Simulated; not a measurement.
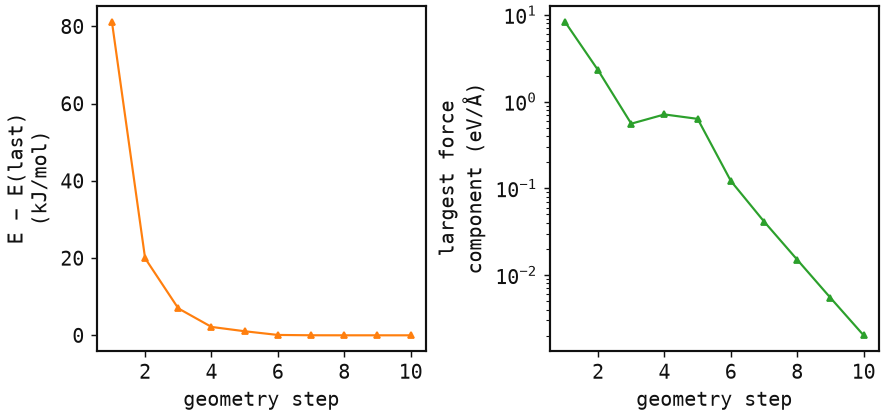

History of a geometry optimisation.

CH$_{5}$AlO; RKS PBE0-D4/def2-TZVP.

How did the optimisation end?

The optimisation met its thresholds at geometry 10, counting the start as the first. The energy fell by about 81 kJ/mol from the first step to the last. The largest force on an atom goes from about 8.4 eV/Å at the start to 2 × 10⁻³ eV/Å at the end.

Time and hardware: the PBE0-D4/def2-TZVP run behind this (8 atoms in its input) took 17 s (wall time) on 2 threads of Arm Neoverse V2. The host was shared, and the program was a development build.
